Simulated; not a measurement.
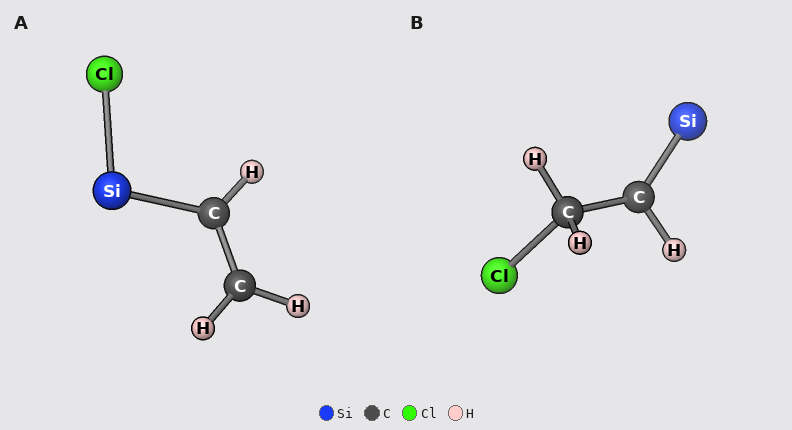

2 stationary structures of one formula. Geometries: PBE-D4/def2-SVP. Electronic energies: PBE-D4/def2-SVP, without zero-point energy. No frequency run is at hand to confirm each as a minimum. Each is one conformer, not always the lowest.

Question: Which structure is the most stable?

Answer: A is lowest (Cs); B lies 1.899 eV above it (C1).

Of two timed runs behind this (inputs of 7 atoms), the shorter took 28 s of wall time and the longer 69 s, on 2 threads of Arm Neoverse N1. The hosts were shared with other jobs. The program was a development build.
